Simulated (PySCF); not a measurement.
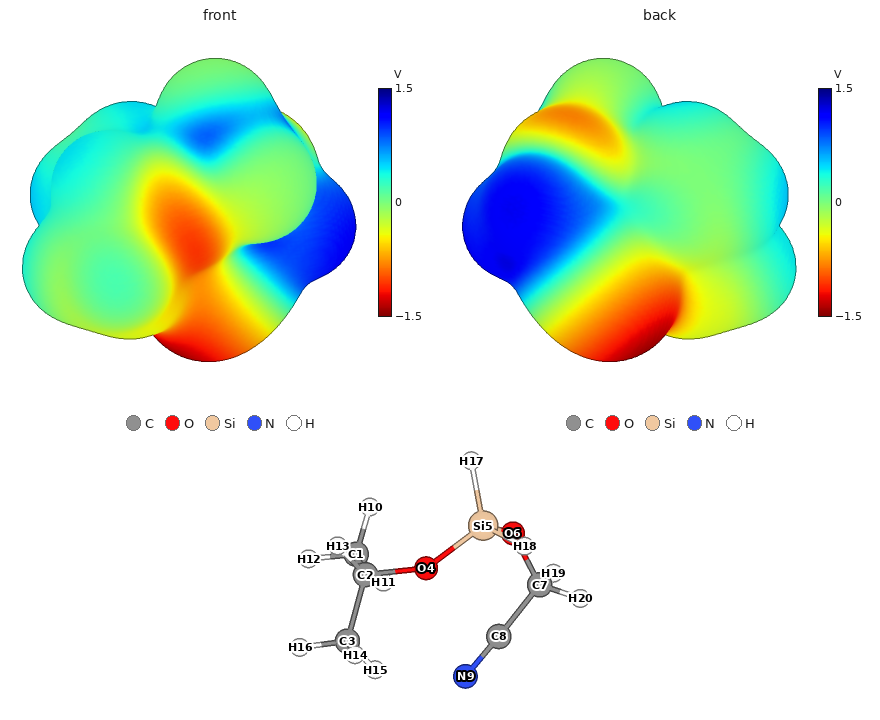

The picture shows: C₅H₁₁NO₂Si (SMILES CC(C)O[SiH2]OCC#N). The molecular electrostatic potential painted on the density surface at 0.001 e/bohr³, seen from the front and from behind; the colour scale runs from red (negative) to blue (positive). The bare structure is drawn below in the same view.

Geometry: GFN2-xTB.

Computed with PBE0/pcSseg-1, SCF density, gas phase, non-relativistic (PySCF 2.14.0).

```xyz
20

C    -1.2204    0.0002   -1.2583
C    -1.4349    0.6748    0.0910
C    -2.1731   -0.2460    1.0582
O    -0.2247    1.0570    0.7026
Si    1.2500    1.4743    0.2270
O     2.1547    0.3083   -0.4859
C     2.5851   -0.9075    0.0454
C     1.4917   -1.7523    0.4804
N     0.6079   -2.3992    0.8079
H    -0.6819    0.6661   -1.9267
H    -0.6438   -0.9111   -1.1282
H    -2.1798   -0.2516   -1.7023
H    -2.0185    1.5969   -0.0571
H    -2.3015    0.2520    2.0162
H    -1.5941   -1.1543    1.2129
H    -3.1500   -0.5031    0.6583
H     1.3405    2.4228   -0.8703
H     1.7922    1.8610    1.5211
H     3.1467   -1.4386   -0.7359
H     3.2487   -0.7391    0.9068
```

Q: Where is the surface potential most negative and most positive?

A: The most negative region (about −1.4 V) lies over N9, the most positive (about +1.2 V) over C7, H19 and H20. N9 is a likely acceptor of a hydrogen bond.

Q: How polar is the molecule by this calculation?

A: Its dipole moment is 1.97 D.

Run time: the PBE0/pcSseg-1 NMR shielding run behind this (20 atoms in its input) took 72 s on one thread of Intel Xeon Platinum 8259CL, with a peak memory of 0.94 GiB. The host was shared with other jobs.
